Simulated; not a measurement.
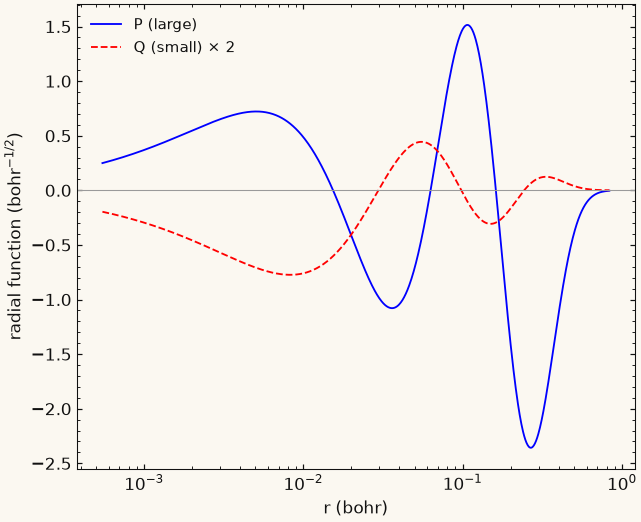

U⁷²⁺ (Z = 92, 20 electrons); electrons: [Ar] 4s2. The calculation used the in-house radial solver at this level: Dirac Kohn-Sham, BLYP, spin-unpolarised, spherical densities, point nucleus.

The plot shows the large and small radial components of the 4s1/2 spinor.

> Describe it and give its main numbers.

The spinor has κ = −1: the large component has l = 0 and 3 radial nodes (r = 0.0153, 0.0628 and 0.161 bohr), the small one has l = 1. The small component carries 0.59 % of the norm; ⟨r⟩ = 0.265 bohr and the eigenvalue is −5572 eV.

Timing: the run behind this needed 0.07 s of wall time on one thread (processor not recorded).
